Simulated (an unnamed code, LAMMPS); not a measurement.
# A frame of liquid (Rb,Li,Na)Br from 1000 K, run at 600 K (90 atoms): a short ab initio trajectory, part 3 of 3

Aim: follow a frame of liquid (Rb,Li,Na)Br from 1000 K, run at 600 K (90 atoms) for a short time with forces from DFT, then look at structure and electrons in the last frame.

unnamed code; Kohn-Sham DFT, PBE, PAW (set soft_2), plane waves.

The cell: 12 Rb, 10 Li, 23 Na and 45 Br. The network of bonds at the start is that of the classical potential that made the cell. The cell was made at 1000 K but the dynamics is set to 600 K: the trajectory isn't one at 1000 K. The ion parameters were fitted for water, not for melts. Sampling is at Γ alone, for a cell whose shortest periodic width is 15 Å.

So far, density (g/cm³): step 4 (local order late in the run) 2.63.

**5. Single point at the last frame (continued)**

States in the cell by windows of 1 eV, zero at the Fermi level; the larger projections on atomic orbitals stand beside the total:

| from (eV) | to (eV) | total | Br p | Na s | Rb p | Br s |
| --- | --- | --- | --- | --- | --- | --- |
| -18 | -15 | 0.0 | 0.0 | 0.0 | 0.0 | 0.0 |
| -15 | -14 | 0.2 | 0.0 | 0.0 | 0.0 | 0.2 |
| -14 | -13 | 53.8 | 0.0 | 1.8 | 0.2 | 49.7 |
| -13 | -12 | 35.9 | 0.0 | 0.8 | 0.2 | 34.0 |
| -12 | -11 | 0.2 | 0.0 | 0.0 | 0.0 | 0.1 |
| -11 | -10 | 38.2 | 0.2 | 0.0 | 37.7 | 0.2 |
| -10 | -9 | 33.8 | 0.3 | 0.0 | 33.2 | 0.2 |
| -9 | -8 | 0.1 | 0.0 | 0.0 | 0.1 | 0.0 |
| -8 | -4 | 0.0 | 0.0 | 0.0 | 0.0 | 0.0 |
| -4 | -3 | 0.1 | 0.1 | 0.0 | 0.0 | 0.0 |
| -3 | -2 | 55.6 | 50.5 | 2.3 | 0.1 | 0.3 |
| -2 | -1 | 133.9 | 128.4 | 2.1 | 0.3 | 0.3 |
| -1 | 0 | 79.6 | 78.0 | 0.4 | 0.1 | 0.1 |
| 0 | 1 | 0.9 | 0.9 | 0.0 | 0.0 | 0.0 |
| 1 | 2 | 0.0 | 0.0 | 0.0 | 0.0 | 0.0 |
| 2 | 3 | 1.8 | 0.0 | 0.7 | 0.0 | 0.3 |
| 3 | 4 | 6.2 | 0.6 | 2.7 | 0.0 | 0.5 |
| 4 | 5 | 28.7 | 2.4 | 10.8 | 0.1 | 1.6 |

With fixed occupations the program's Fermi level is the highest filled level; weight inside the gap is the broadening of levels at its edges.

Between -26 and -18 eV lie 151 more states.

The stored curve holds about 583 of the 660 electrons; the rest, give or take the few that broadening carries across the Fermi level, lie in deeper levels below its range.

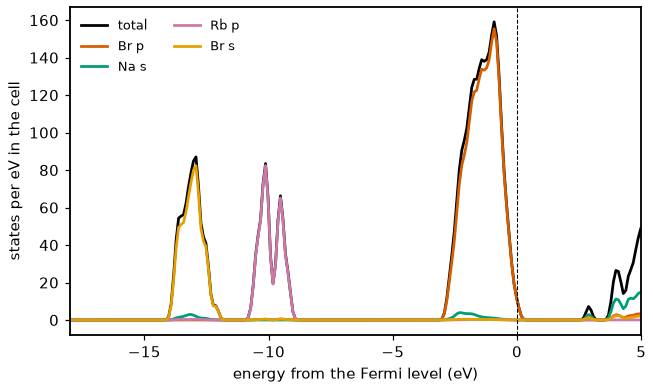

Total and projected density of states, with the broadening of the input.

The levels nearest the highest filled one (over half full), pooled over k-points and spins:

| level less the highest filled one (eV) | occupation |
| --- | --- |
| -0.379 | 2 |
| -0.321 | 2 |
| -0.305 | 2 |
| -0.224 | 2 |
| -0.160 | 2 |
| 0 | 2 |
| 2.89 | 0 |
| 3.87 | 0 |
| 3.92 | 0 |
| 4.00 | 0 |
| 4.06 | 0 |
| 4.14 | 0 |

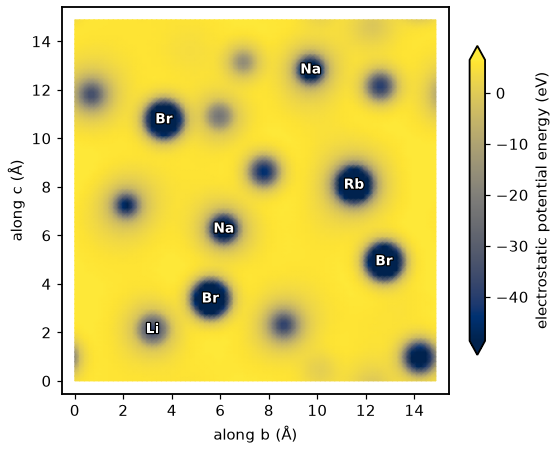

Electrostatic potential energy in the bc plane at fractional x = 0.218, with atoms of Rb and Li and Na and Br within 0.2 Å of it. With pseudopotentials it is smooth inside the atoms' cores, unlike the true potential. The map starts off the cell's origin, so that atoms lie inside it.

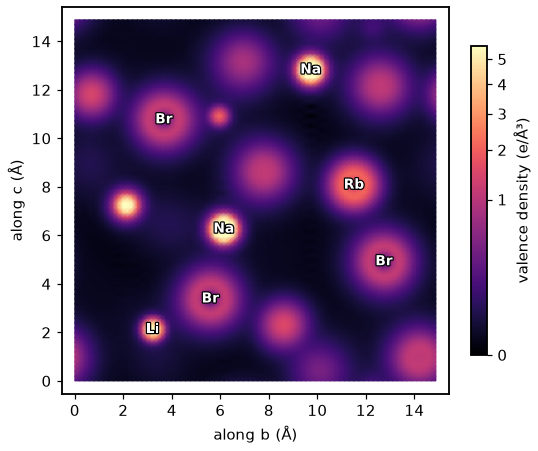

Valence density in the bc plane at fractional x = 0.218, with atoms of Rb and Li and Na and Br within 0.2 Å of it. It is the smooth field of the valence electrons, not physical close to the nuclei. The map starts off the cell's origin, so that atoms lie inside it. The colour scale is stretched toward low values.

Mean Löwdin charges: Br -0.64, Li +0.64, Na +0.68, Rb +0.76 e (they miss 0.35 % of the electrons, so they add up to more than the cell's charge). The largest share in the top eV of filled states is Br p (99 % of the projected weight), and in the lowest eV of empty states Na s (47 % of the projected weight).

The surroundings of Na30, whose charge lies farthest from its element's mean, nearest first, numbered as they follow in the input and with coordinates relative to it.

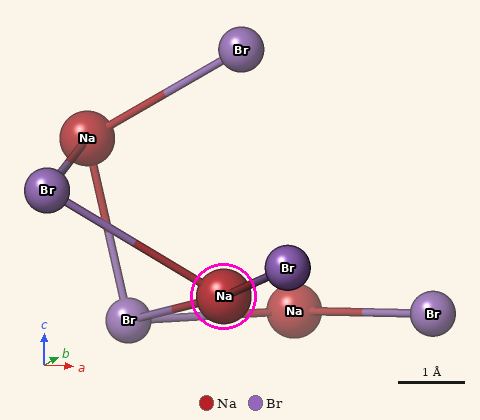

The atoms of the table, within 4.2 Å (arrows a, b, c point along x, y, z); some may hide others; the central atom is ringed.

| atom | x | y | z | distance (Å) | Löwdin charge (e) | Fx | Fy | Fz (eV/Å) |
| --- | --- | --- | --- | --- | --- | --- | --- | --- |
| Na30 | 0.00 | 0.00 | 0.00 | 0.00 | 0.73 | 0.09 | -0.24 | 0.16 |
| Br86 | -2.26 | 1.79 | -0.86 | 3.01 | -0.63 | 0.17 | -0.25 | 0.42 |
| Br57 | -2.26 | -1.62 | 1.78 | 3.30 | -0.67 | 0.03 | 0.33 | 0.03 |
| Br46 | 2.08 | -2.62 | 1.06 | 3.51 | -0.68 | -0.07 | -0.14 | -0.09 |
| Br74 | 2.42 | 2.56 | -0.56 | 3.57 | -0.64 | -0.91 | -0.14 | 0.03 |
| Br53 | -0.32 | 1.55 | 3.53 | 3.87 | -0.61 | -0.03 | 0.04 | -0.45 |
| Na29 | -2.92 | 1.73 | 1.93 | 3.91 | 0.69 | 0.14 | -0.41 | 0.02 |
| Na41 | -0.42 | 4.01 | -0.98 | 4.15 | 0.66 | -0.04 | 0.10 | -0.19 |

**6. Summary of results**

| Item | Value |
| --- | --- |
| mean temperature, second half | 552.5 K |
| temperature swing, second half | 17.26 K |
| mean pressure, second half | 0.1259 GPa |
| slope of the conserved energy against time, by least squares | 0.0594 meV/atom/ps |
| free energy per atom | -2231.3168 eV/atom |
| pressure | -0.04578 GPa |
| r.m.s. force component | 0.2916 eV/Å |
| gap (highest filled to lowest empty level) | 2.894 eV |
| wall time of the 2 DFT runs | 36 min |

**Reading.** Over the second half of 64 fs the temperature averages 553 K, falling from about 576 to 532 K (means over the first and last quarter of that half). The conserved energy stays within 0.0050 meV/atom, peak to peak. The run spans 0.06 ps, too short for its means to be equilibrium values. The highest filled and lowest empty levels differ by 2.89 eV (at Γ alone); a semilocal functional tends to put such gaps too low. In a disordered cell it changes from sample to sample and from frame to frame.

What to keep in mind: The pressure of a single frame lacks the kinetic term, about 0.21 GPa here.

Wall times in the study that this comes from, which may hold more runs than are used here (Rb12Na23Li10Br45, 90 atoms), on shared hosts:

| program | run | level | k-mesh | cutoff | hardware | wall time |
| --- | --- | --- | --- | --- | --- | --- |
| unnamed code | dynamics of 64 steps | PBE | 1×1×1 | 420 eV | 4 threads of Arm Neoverse N1 | 34 min |
| unnamed code | SCF and DOS | PBE | 1×1×1 | 420 eV | 4 threads of Arm Neoverse N1 | 88 s |

[Hosts, paths, dates, database ids (printed as entryN), source tags and the programs' standing remarks are cut or masked in the printed files.]
